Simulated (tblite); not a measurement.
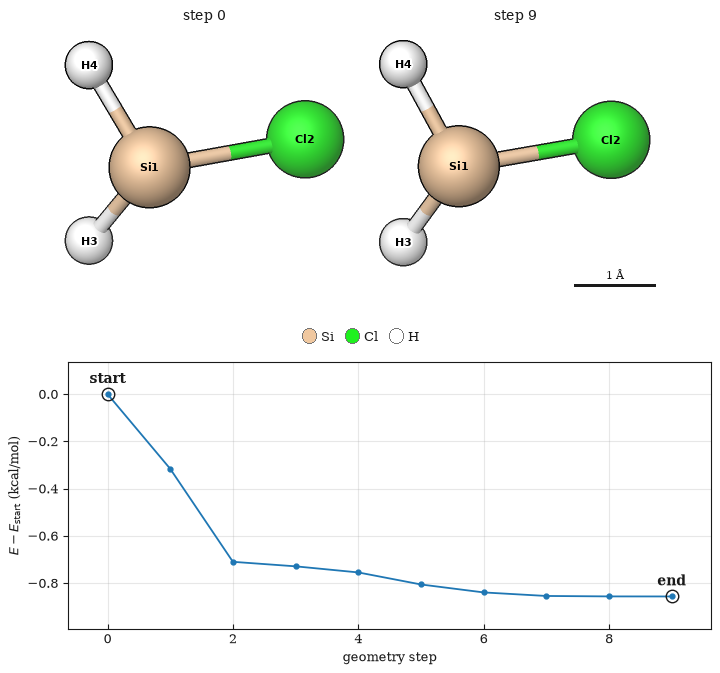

First and last geometry of a relaxation of SiH₂Cl (multiplicity 2), with the history of the run. A ball-and-stick model, seen at a tilt.

Method: tblite 0.8.0, GFN2-xTB geometry optimisation, gas phase. 

Q: Read the history and describe the run.

A: It converged. The largest move after the best rigid fit is that of Cl2, 0.062 Å. By element the largest moves are Cl 0.062 Å, H 0.045 Å, Si 0.033 Å. Some distances before and after: Si1–Cl2 2.073 → 2.022 Å, Si1–H4 1.479 → 1.452 Å, Si1–H3 1.473 → 1.452 Å. Among the angles between lasting bonds that change: H3–Si1–H4 109.8° → 115.1°. Over 9 geometry steps the energy falls by 0.86 kcal/mol.

Cost: the GFN2-xTB geometry optimisation behind this (4 atoms in its input) needed 0.02 s of wall time on one thread of Arm Neoverse V2, with a peak memory of 0.18 GiB. The host was shared with other jobs, which can slow a run.
